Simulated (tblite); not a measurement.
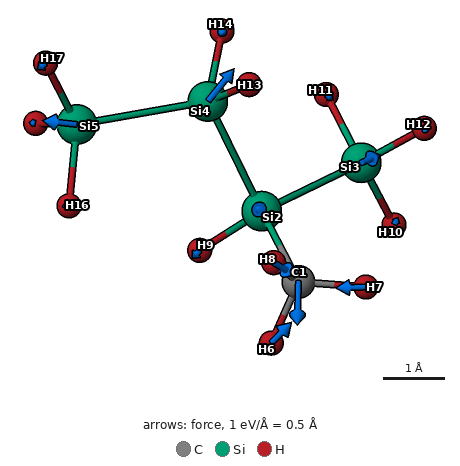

Starting geometry of CH₁₂Si₄ with the computed forces as blue arrows. Style: ball-and-stick. Shown from a free direction.

These are results of GFN2-xTB geometry optimisation, gas phase in tblite, not measurements. 

> Is this structure relaxed? If not, where do the atoms go?

It isn't relaxed: the largest force vector, on the C atom, is 1.95 eV/Å. The final displacements follow the starting forces only in part (cosine between the two patterns 0.32). After 105 geometry steps the energy has fallen by 14.1 kcal/mol. The atom that moves furthest after the best rigid fit is an H atom (0.98 Å). By element the largest moves are H 0.98 Å, Si 0.33 Å, C 0.08 Å. Among the contacts that change: Si–Si 2.212 → 2.315 Å, Si–Si 2.245 → 2.334 Å, C–Si 1.848 → 1.910 Å, C–H 1.116 → 1.087 Å. Among the angles between lasting bonds that change: Si–Si–Si 104.9° → 119.2°, Si–Si–Si 107.9° → 116.5°, Si–Si–H 107.9° → 115.4°. Among other motions, groups turn about C–Si by about 50°.

Cost: the GFN2-xTB geometry optimisation behind this (17 atoms in its input) took 3.2 s of wall time on one thread of Intel Xeon at 2.5 GHz, with a peak memory of 0.18 GiB. The host was shared with other jobs.
